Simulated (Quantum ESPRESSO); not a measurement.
# W(100), stepped through the number of layers, part 3 of 7

Aim: how the results for W(100) change with the number of layers.

Quantum ESPRESSO 7.5; plane-wave DFT, PBE, GBRV ultrasoft pseudopotentials.

So far. Step 2 (Variable-cell relaxation of the reference):  The last row is no step: it is a fresh SCF in the final cell with a new plane-wave basis, -1 meV from the row before.

## (4) Relaxing the ions, 4 layers (continued)

The steps of the relaxation:

```
step  energy less that of the first step (eV)  largest force (eV/Å)
   1                                   0.0000                1.9725
   2                                  -0.2502                1.4811
   3                                  -0.4266                0.8691
   4                                  -0.4762                0.3795
   5                                  -0.4825                0.3020
   6                                  -0.4880                0.2270
   7                                  -0.4932                0.1158
   8                                  -0.4950                0.0076
   9                                  -0.4950                0.0002
```

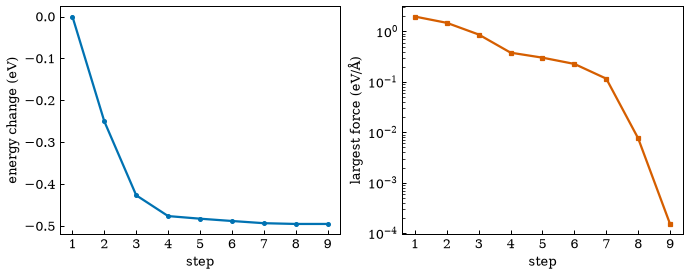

Energy and largest force along the relaxation.

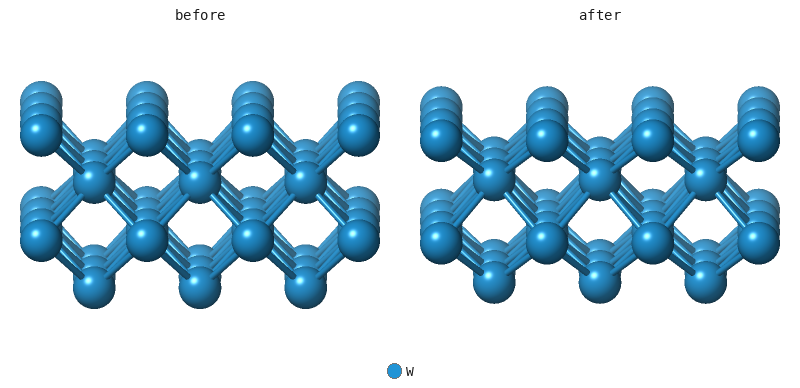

Before and after, at one scale.

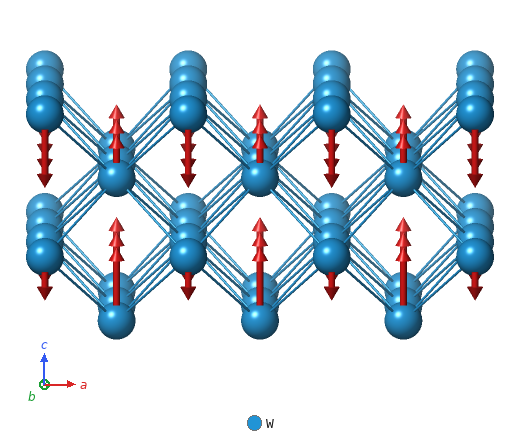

Displacements in the relaxation, exaggerated; the longest in the cell stands for 0.16 Å. 3×3×1 cells are drawn. Some periodic images of atoms are drawn too.

The atoms that moved most (Å):

```
atom     dx     dy      dz  length
  W1  0.000  0.000   0.160   0.160
  W4  0.000  0.000  -0.160   0.160
  W2  0.000  0.000  -0.078   0.078
  W3  0.000  0.000   0.078   0.078
```

The relaxation lowers the energy by 124 meV an atom.

This step gave:

* free energy: -8655.6546 eV
* Fermi energy: 3.921 eV

## (5) Self-consistent run, 4 layers

A run under open boundaries on these atoms gives the vacuum levels.

The input, m0.esm.in:

```
&control
  prefix = 'm0.esm'
  outdir = './out'
  pseudo_dir = './pseudo'
  calculation = 'scf'
  tprnfor = .true.
/
&system
  ibrav = 0
  nat = 4
  ntyp = 1
  ecutwfc = 40
  ecutrho = 200
  occupations = 'smearing'
  smearing = 'mv'
  degauss = 0.02
  assume_isolated = 'esm'
  esm_bc = 'bc1'
/
&electrons
  conv_thr = 1e-08
  mixing_beta = 0.25
  electron_maxstep = 160
  mixing_mode = 'local-TF'
  mixing_ndim = 12
/
ATOMIC_SPECIES
  W   183.8400  w_pbe_v1.2.uspp.F.UPF
CELL_PARAMETERS angstrom
  3.18214897600000 0.00000000000000 0.00000000000000
  0.00000000000000 3.18214897600000 0.00000000000000
  0.00000000000000 0.00000000000000 20.88537017792405
ATOMIC_POSITIONS crystal
  W   0.500000000000 0.500000000000 -0.106620993900
  W   0.000000000000 0.000000000000 -0.041815767100
  W   0.500000000000 0.500000000000 0.041815767100
  W   0.000000000000 0.000000000000 0.106620993900
K_POINTS automatic
  10 10 1 0 0 0
```

Command:

```
$ OMP_NUM_THREADS=1 mpirun -n 4 pw.x -nk 4 -in m0.esm.in > m0.esm.out
```

The log of the run:

```text
[banner, memory and clock lines left out]
Program PWSCF v.7.5 starts
[citation notice left out]

[...]
Message from routine setup:
[...]
bravais-lattice index     =            0
     lattice parameter (alat)  =       6.0134  a.u.
     unit-cell volume          =    1427.1834 (a.u.)^3
     number of atoms/cell      =            4
     number of atomic types    =            1
     number of electrons       =        56.00
     number of Kohn-Sham states=           34
     kinetic-energy cutoff     =      40.0000  Ry
     charge density cutoff     =     200.0000  Ry
     scf convergence threshold =      1.0E-08
     mixing beta               =       0.2500
     number of iterations used =           12  local-TF  mixing
     Exchange-correlation= SLA  PW   PBE  PBE
                           (   1   4   3   4   0   0   0)

     Effective Screening Medium Method
     Boundary Conditions: Vacuum-Slab-Vacuum
     total charge in unit cell        =   0.0000
     grid points for fit at edges     =        4

[...]
PseudoPot. # 1 for W  read from file:
     ./pseudo/w_pbe_v1.2.uspp.F.UPF
     Pseudo is Ultrasoft + core correction, Zval = 14.0
     Generated by new atomic code, or converted to UPF format
     Using radial grid of  923 points,  8 beta functions with:
                l(1) =   0
                l(2) =   0
                l(3) =   0
                l(4) =   1
                l(5) =   1
                l(6) =   2
                l(7) =   2
                l(8) =   3
     Q(r) pseudized with  6 coefficients,  rinner =    1.350   1.350   1.350
                                                       1.350   1.350   1.350
                                                       1.350

     atomic species   valence    mass     pseudopotential
     W                14.00   183.84000     W ( 1.00)

     16 Sym. Ops., with inversion, found ( 8 have fractional translation)

[...]
number of k points=    21  Marzari-Vanderbilt smearing, width (Ry)=  0.0200
[...]
Dense  grid:    68193 G-vectors     FFT dimensions: (  30,  30, 180)

     Smooth grid:    48679 G-vectors     FFT dimensions: (  30,  30, 160)

     Initial potential from superposition of free atoms

     starting charge      55.5986, renormalised to      56.0000

     negative rho (up, down):  2.569E-01 0.000E+00
     Starting wfcs are   52 randomized atomic wfcs

     per-process dynamical memory:    66.9 Mb

     Self-consistent Calculation

     iteration #  1     ecut=    40.00 Ry     beta= 0.25
     Davidson diagonalization with overlap
     ethr =  1.00E-02,  avg # of iterations =  1.2

     negative rho (up, down):  2.564E-01 0.000E+00

     total energy              =    -636.18696921 Ry
     estimated scf accuracy    <       0.91056271 Ry

     iteration #  2     ecut=    40.00 Ry     beta= 0.25
[...]
negative rho (up, down):  2.608E-01 0.000E+00

[...]
total energy              =    -636.05605377 Ry
     estimated scf accuracy    <       0.70700528 Ry

     iteration #  3     ecut=    40.00 Ry     beta= 0.25
[...]
negative rho (up, down):  2.592E-01 0.000E+00

[...]
total energy              =    -636.13858544 Ry
     estimated scf accuracy    <       0.09245043 Ry

     iteration #  4     ecut=    40.00 Ry     beta= 0.25
[...]
negative rho (up, down):  2.600E-01 0.000E+00

[...]
total energy              =    -636.18501897 Ry
     estimated scf accuracy    <       0.20062227 Ry

     iteration #  5     ecut=    40.00 Ry     beta= 0.25
[...]
negative rho (up, down):  2.601E-01 0.000E+00

[...]
total energy              =    -636.18617931 Ry
     estimated scf accuracy    <       0.15519425 Ry

     iteration #  6     ecut=    40.00 Ry     beta= 0.25
[...]
negative rho (up, down):  2.606E-01 0.000E+00

[...]
total energy              =    -636.19057251 Ry
     estimated scf accuracy    <       0.14089921 Ry

[...]
iteration # 35     ecut=    40.00 Ry     beta= 0.25
[...]
negative rho (up, down):  2.637E-01 0.000E+00

[...]
total energy              =    -636.17888524 Ry
     estimated scf accuracy    <       0.00000241 Ry

     iteration # 36     ecut=    40.00 Ry     beta= 0.25
[...]
negative rho (up, down):  2.637E-01 0.000E+00

[...]
total energy              =    -636.17888065 Ry
     estimated scf accuracy    <       0.00000061 Ry

     iteration # 37     ecut=    40.00 Ry     beta= 0.25
[...]
negative rho (up, down):  2.637E-01 0.000E+00

[...]
total energy              =    -636.17888011 Ry
     estimated scf accuracy    <       0.00000013 Ry

     iteration # 38     ecut=    40.00 Ry     beta= 0.25
[...]
negative rho (up, down):  2.637E-01 0.000E+00

[...]
End of self-consistent calculation

          k = 0.0000 0.0000 0.0000 (  6055 PWs)   bands (ev):

   -77.9991 -77.9462 -77.7740 -77.7544 -42.4601 -42.4601 -42.4280 -42.3942
   -42.2790 -42.2790 -42.0908 -41.7441 -41.6556 -41.6556 -41.5447 -41.5447
   -12.4828 -10.1596  -9.3301  -8.6376  -8.0666  -7.8365  -4.9971  -4.8539
    -4.8539  -4.4422  -4.2741  -4.2650  -4.2650  -4.2209  -4.0196  -3.0925
    -3.0925  -2.1807

          k = 0.0000 0.1000 0.0000 (  6070 PWs)   bands (ev):

   -77.9928 -77.9417 -77.7770 -77.7592 -42.5255 -42.4587 -42.4377 -42.3588
   -42.3424 -42.2628 -42.0040 -41.7985 -41.6685 -41.6096 -41.5716 -41.5654
   -12.2644 -10.0088  -9.1753  -8.5224  -8.1021  -7.6766  -5.2955  -5.2944
    -5.2213  -4.6310  -4.4200  -4.2478  -4.0786  -3.9112  -3.8527  -2.6884
    -2.5610  -2.4278

[...]
the Fermi energy is    -4.1431 ev

!    total energy              =    -636.17888088 Ry
     estimated scf accuracy    <          1.9E-09 Ry
     smearing contrib. (-TS)   =       0.00061367 Ry
     internal energy E=F+TS    =    -636.17949455 Ry

     The total energy is F=E-TS. E is the sum of the following terms:
     one-electron contribution =    4070.08644388 Ry
     hartree contribution      =   -2055.36880154 Ry
     xc contribution           =    -164.70558463 Ry
     ewald contribution        =   -2486.19155227 Ry

     convergence has been achieved in  38 iterations

     negative rho (up, down):  2.637E-01 0.000E+00

     Forces acting on atoms (cartesian axes, Ry/au):

     atom    1 type  1   force =     0.00000000    0.00000000   -0.00000026
     atom    2 type  1   force =     0.00000000    0.00000000    0.00006437
     atom    3 type  1   force =     0.00000000    0.00000000   -0.00006437
     atom    4 type  1   force =     0.00000000    0.00000000    0.00000026

     Total force =     0.000091     Total SCF correction =     0.000219
     SCF correction compared to forces is large: reduce conv_thr to get better values

[...]
```

Elapsed: 3.7 min, on 4 MPI ranks of Arm Neoverse N1, shared host; peak memory 0.81 GiB; 15 min of CPU time.

This step gave:

| Item | Value |
| --- | --- |
| Fermi energy | -4.143 eV |
| vacuum line at the lower end of the cell, over the Fermi level | 4.143 eV |
| vacuum line at the upper end of the cell, over the Fermi level | 4.143 eV |

Electrostatic potential energy of an electron; zero at the Fermi level. Table of potential energy, planar mean by z:

```
z (Å)  potential energy, planar mean (eV)
  -10                                4.14
   -8                                4.14
   -6                                4.13
   -4                                3.30
   -2                               -10.6
    0                               -6.32
    2                               -10.6
    4                                3.30
    6                                4.13
    8                                4.14
   10                                4.14
```

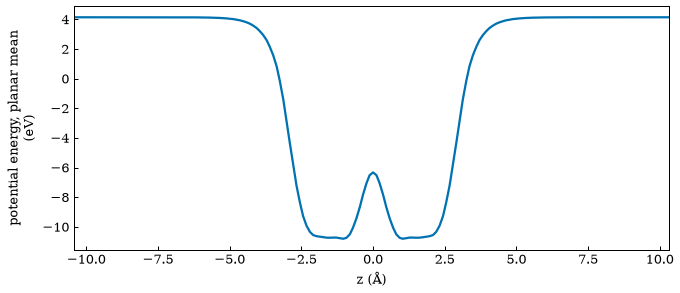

Potential energy, planar mean against z.

The vacuum levels are read from the outermost 0.7 Å of the cell on either side.

Inside the slab this potential holds the local part of the pseudopotentials, which can be repulsive at the nuclei; only its value in the vacuum has a meaning of its own.

(Part 3 of 7 ends here.)

[Logs are printed without paths, hosts, clocks, repeated set-up lines and the standing remarks that a program may print on its own settings, such as how far it seeks lower states.]

[Hosts, paths, dates, database ids (printed as entryN), source tags and the programs' standing remarks are cut or masked in the printed files.]

[Maps of the electrostatic potential energy from the unnamed code leave out the sawtooth potential of an applied field or a dipole correction, so their vacuum need not be flat; planar profiles and work functions include it.]
